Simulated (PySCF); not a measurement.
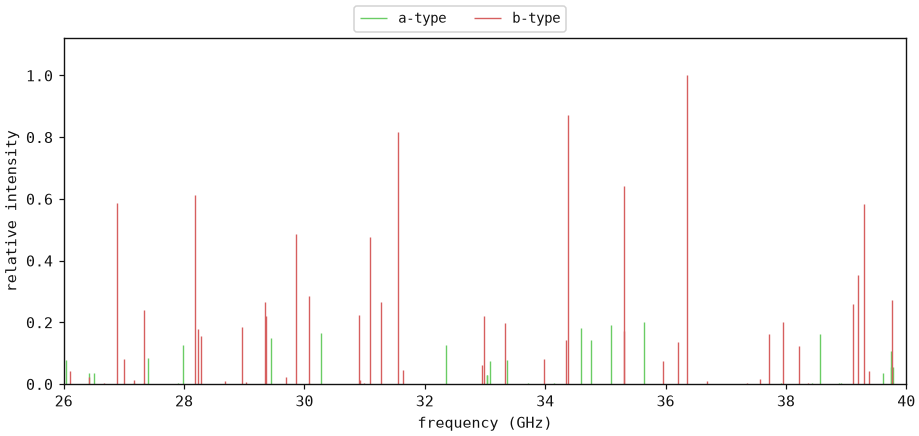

C₃H₄F₂, SMILES C/C(F)=C\F. Simulated rotational absorption lines between 26 and 40 GHz at 5 K: rigid rotor with the equilibrium constants and dipole of one optimised conformer (PBE0-D3(BJ)/def2-SVP, PySCF 2.14.0), commonest isotopes; no centrifugal distortion, hyperfine structure, internal rotation or nuclear-spin weights; lines within 1 MHz of each other are summed. Lines of different type are drawn apart.

### What are the rotational constants, and what kind of rotor is it?

Rotational constants A, B, C = 9.044, 3.812, 2.728 GHz; Ray's κ = −0.66, an asymmetric top on the prolate side.

### Assign the strongest lines, as J(Ka,Kc).

```
  GHz   upper   lower  type  relative intensity
36.36  6(1,6)  5(0,5)     b                1.00
34.37  6(0,6)  5(1,5)     b                0.87
31.55  5(1,5)  4(0,4)     b                0.82
35.31  3(2,2)  2(1,1)     b                0.64
```

Note: coarse grid, loose stop and no frequency check, small forces are noise and the end may be a saddle.

The PBE0-D3(BJ)/def2-SVP geometry optimisation behind this (9 atoms in its input) took 35 s on one thread of Arm Neoverse N1, with a peak memory of 0.38 GiB. The host was shared, so the time is rough.
